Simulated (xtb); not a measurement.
## BSi₂NH₈: geometry relaxation (part 1 of 3)

- system: BSi₂NH₈
- method: GFN2-xTB (xtb 6.7.1)

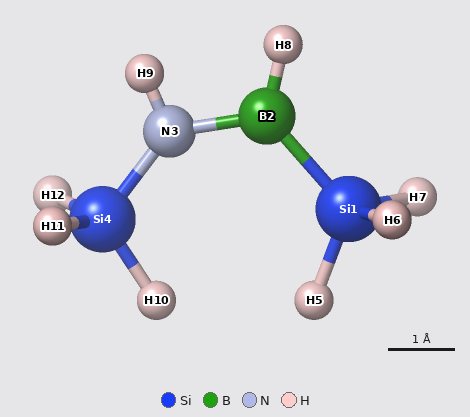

*The input geometry (ball-and-stick view, seen on its broad side; atoms are numbered from 1 in the order of the input).*

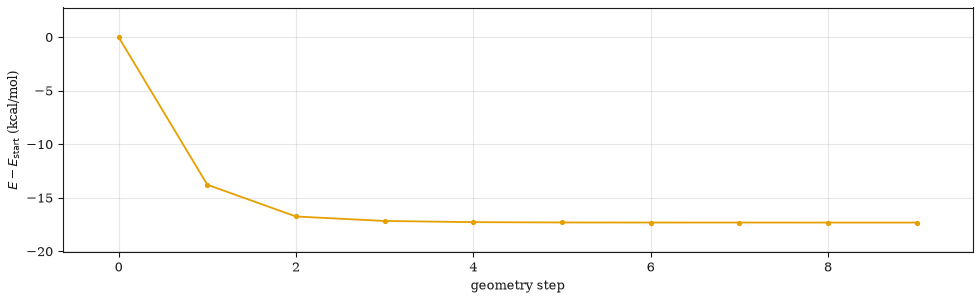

*Progress of the relaxation, step by step (steps are counted from 0).*

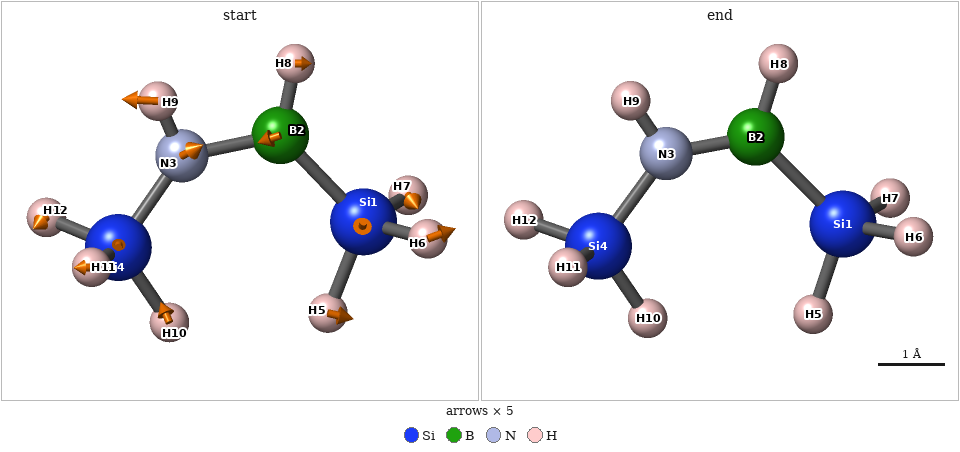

*Before (left) and after (right) the relaxation, at one scale (ball-and-stick view, seen at a tilt). The orange arrows give the displacements, magnified 5 times.*

Over 9 geometry steps the energy falls by 17.3 kcal/mol. The atom that moves furthest after the best rigid fit is H9 (0.11 Å). By element the largest moves are H 0.11 Å, N 0.09 Å, Si 0.08 Å, B 0.08 Å. Among the contacts that change: B2–N3 1.533 → 1.398 Å, Si1–H7 1.581 → 1.476 Å, Si1–H6 1.380 → 1.476 Å, Si4–H11 1.399 → 1.468 Å. Among the angles that change: B2–N3–H9 102.6° → 114.5°, Si4–N3–H9 119.8° → 110.2°, Si1–B2–H8 125.6° → 119.3°. (Atoms are counted from 1 in the order of the input.)

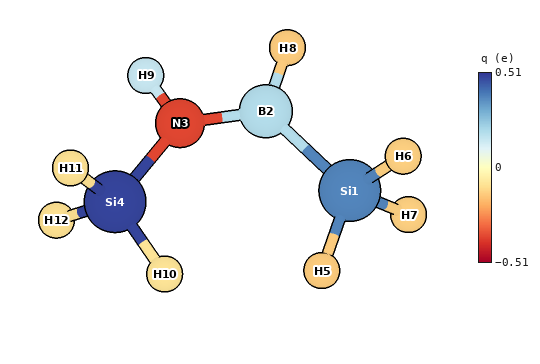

*Mulliken charges, as the colour of each atom (ball-and-stick view, seen at a tilt; atoms are numbered from 1 in the order of the input).*

By element: Si +0.38 to +0.48, B +0.19, N −0.37 and H −0.14 to +0.15 e.

The input that produced these results follows, with the program's output.

Input file (struc.tmol):
```
$coord
     -0.945845719898      3.553478799269     -0.235233107993  si
     -0.424942713645      0.928951568344      2.147900507772  b
      0.304642748551     -1.756122487615      1.343255123906  n
      1.208442062176     -3.192635595771     -1.378460721608  si
     -0.711840933885      2.852371509771     -3.028701854460  h
      0.650916163627      5.598275849681      0.026966391798  h
     -3.783836413861      4.482997285450     -0.129861979284  h
     -0.733175941832      1.084419336616      4.250126335112  h
      0.588385126163     -2.595274270516      2.956892261724  h
      0.531731136947     -1.541544086163     -3.599833781106  h
      3.809045360363     -3.653369722217     -1.277095812283  h
     -0.427777302832     -5.501597461145     -1.293101792559  h
$end
```

File input.inp:
```
$opt
   hessian=old
$end
```

Command:
```bash
xtb struc.tmol -I input.inp -o tight -c 0 > xtb.out 2> xtb.err
```

What the program printed:
```
* xtb version 6.7.1
   ID    Z sym.   atoms
    1   14 si     1, 4
    2    5 b      2
    3    7 n      3
    4    1 h      5-12

           -------------------------------------------------
          |                Calculation Setup                |
           -------------------------------------------------

          program call               : xtb struc.tmol -I input.inp -o tight -c 0
          coordinate file            : struc.tmol
          omp threads                :                     1

           -------------------------------------------------
          |                 G F N 2 - x T B                 |
           -------------------------------------------------

      * Hamiltonian:
        H0-scaling (s, p, d)           1.850000    2.230000    2.230000
        zeta-weighting                 0.500000
      * Dispersion:
        s8                             2.700000
        a1                             0.520000
        a2                             5.000000
        s9                             5.000000
      * Repulsion:
        kExp                           1.500000    1.000000
        rExp                           1.000000
      * Coulomb:
        alpha                          2.000000
        third order                    shell-resolved
        anisotropic                    true
        a3                             3.000000
        a5                             4.000000
        cn-shift                       1.200000
        cn-exp                         4.000000
        max-rad                        5.000000

          ...................................................
          :                      SETUP                      :
          :.................................................:
          :  # basis functions                  36          :
          :  # atomic orbitals                  34          :
          :  # shells                           18          :
          :  # electrons                        24          :
          :  max. iterations                   250          :
          :  Hamiltonian                  GFN2-xTB          :
          :  restarted?                      false          :
          :  GBSA solvation                  false          :
          :  PC potential                    false          :
          :  electronic temp.          300.0000000     K    :
          :  accuracy                    1.0000000          :
          :  -> integral cutoff          0.2500000E+02      :
          :  -> integral neglect         0.1000000E-07      :
          :  -> SCF convergence          0.1000000E-05 Eh   :
          :  -> wf. convergence          0.1000000E-03 e    :
          :  Broyden damping             0.4000000          :
          :  net charge                          0          :
          :  unpaired electrons                  0          :
          ...................................................

 iter      E             dE          RMSdq      gap      omega  full diag
   1    -11.6354636 -0.116355E+02  0.810E+00    3.93       0.0  T
   2    -11.7770103 -0.141547E+00  0.586E+00    2.89       1.0  T
   3    -11.7930459 -0.160356E-01  0.360E+00    3.27       1.0  T
   4    -11.8205834 -0.275375E-01  0.261E+00    2.86       1.0  T
   5    -11.8400527 -0.194693E-01  0.644E-01    3.16       1.0  T
   6    -11.8413027 -0.125006E-02  0.472E-01    3.13       1.0  T
   7    -11.8415939 -0.291201E-03  0.164E-01    3.15       1.0  T
   8    -11.8416155 -0.216019E-04  0.483E-02    3.16       1.0  T
   9    -11.8416130  0.256274E-05  0.306E-02    3.15       1.0  T
  10    -11.8416201 -0.710144E-05  0.101E-02    3.16       2.9  T
  11    -11.8416203 -0.194643E-06  0.362E-03    3.16       8.0  T
  12    -11.8416204 -0.101619E-06  0.112E-03    3.16      25.8  T
  13    -11.8416204 -0.879946E-08  0.475E-04    3.16      60.8  T
  14    -11.8416204 -0.107959E-08  0.795E-05    3.16     362.9  T

   *** convergence criteria satisfied after 14 iterations ***

         #    Occupation            Energy/Eh            Energy/eV
      -------------------------------------------------------------
         1        2.0000           -0.7243541             -19.7107
       ...           ...                  ...                  ...
         6        2.0000           -0.4456060             -12.1256
         7        2.0000           -0.4373455             -11.9008
         8        2.0000           -0.4201983             -11.4342
         9        2.0000           -0.4156740             -11.3111
        10        2.0000           -0.4006645             -10.9026
        11        2.0000           -0.3962051             -10.7813
        12        2.0000           -0.3680660             -10.0156 (HOMO)
        13                         -0.2520813              -6.8595 (LUMO)
        14                         -0.1887609              -5.1364
        15                         -0.1753498              -4.7715
        16                         -0.1699152              -4.6236
        17                         -0.1532812              -4.1710
       ...                                ...                  ...
        34                          0.9346555              25.4333
      -------------------------------------------------------------
                  HL-Gap            0.1159847 Eh            3.1561 eV
             Fermi-level           -0.3100736 Eh           -8.4375 eV

 SCC (total)                   0 d,  0 h,  0 min,  0.016 sec
 SCC setup                      ...        0 min,  0.000 sec (  0.971%)
 Dispersion                     ...        0 min,  0.000 sec (  0.487%)
 classical contributions        ...        0 min,  0.000 sec (  0.188%)
 integral evaluation            ...        0 min,  0.003 sec ( 16.080%)
 iterations                     ...        0 min,  0.009 sec ( 56.922%)
 molecular gradient             ...        0 min,  0.004 sec ( 23.933%)
 printout                       ...        0 min,  0.000 sec (  1.283%)

         :::::::::::::::::::::::::::::::::::::::::::::::::::::
         ::                     SUMMARY                     ::
         :::::::::::::::::::::::::::::::::::::::::::::::::::::
         :: total energy             -11.702844235480 Eh    ::
         :: gradient norm              0.166778887130 Eh/a0 ::
         :: HOMO-LUMO gap              3.156103449149 eV    ::
         ::.................................................::
         :: SCC energy               -11.841608836658 Eh    ::
         :: -> isotropic ES            0.047227018070 Eh    ::
         :: -> anisotropic ES          0.006419914956 Eh    ::
         :: -> anisotropic XC          0.004425257893 Eh    ::
         :: -> dispersion             -0.007808836920 Eh    ::
         :: repulsion energy           0.138764601179 Eh    ::
         :: add. restraining           0.000000000000 Eh    ::
         :: total charge               0.000000000000 e     ::
         :::::::::::::::::::::::::::::::::::::::::::::::::::::

      -----------------------------------------------------------
     |                   =====================                   |
     |                        A N C O P T                        |
     |                   =====================                   |
     |               Approximate Normal Coordinate               |
     |                Rational Function Optimizer                |
      -----------------------------------------------------------
      -----------------------------------------------------------
     |                   =====================                   |
     |                        A N C O P T                        |
     |                   =====================                   |
     |               Approximate Normal Coordinate               |
     |                Rational Function Optimizer                |
      -----------------------------------------------------------

          ...................................................
          :                      SETUP                      :
          :.................................................:
          :   optimization level             tight          :
          :   max. optcycles                   200          :
          :   ANC micro-cycles                  20          :
          :   degrees of freedom                30          :
          :.................................................:
          :   RF solver                   davidson          :
          :   write xtbopt.log                true          :
          :   linear?                        false          :
          :   energy convergence         0.1000000E-05 Eh   :
          :   grad. convergence          0.8000000E-03 Eh/α :
          :   maxmium RF displ.          1.0000000          :
          :   Hlow (freq-cutoff)         0.1000000E-01      :
          :   Hmax (freq-cutoff)         5.0000000          :
          :   S6 in model hess.         20.0000000          :
          ...................................................

generating ANC from exact Hessian ...
Using Lindh-Hessian (1995)
 Shifting diagonal of input Hessian by    9.6474834617049487E-003
 Lowest  eigenvalues of input Hessian
    0.000000    0.000000    0.000000    0.000000    0.000000    0.000000
    0.010000    0.010418    0.012599    0.017063    0.018025    0.019171
    0.022719    0.025726    0.027769    0.032404    0.033766    0.036971
 Highest eigenvalues
    0.666219    0.733314    0.791937    0.971066    1.305177    1.654816

........................................................................
.............................. CYCLE    1 ..............................
........................................................................

 iter      E             dE          RMSdq      gap      omega  full diag
   1    -11.8416204 -0.118416E+02  0.210E-05    3.16       0.0  T
   2    -11.8416204 -0.230926E-12  0.110E-05    3.16    2617.1  T
   3    -11.8416204  0.227374E-12  0.923E-06    3.16    3128.3  T
     SCC iter.                  ...        0 min,  0.003 sec
     gradient                   ...        0 min,  0.005 sec
 * total energy  :   -11.7028442 Eh     change       -0.7053913E-11 Eh
   gradient norm :     0.1667788 Eh/α   predicted     0.0000000E+00 (-100.00%)
   displ. norm   :     0.2538293 α      lambda       -0.3158072E-01
   maximum displ.:     0.1230031 α      in ANC's #26, #29, #8, ...

........................................................................
.............................. CYCLE    2 ..............................
........................................................................
```

Timing: the xtb run behind this (12 atoms in its input) took 0.21 s of wall time on one thread of Intel Xeon at 2.7 GHz. The host was shared, so the time is rough.
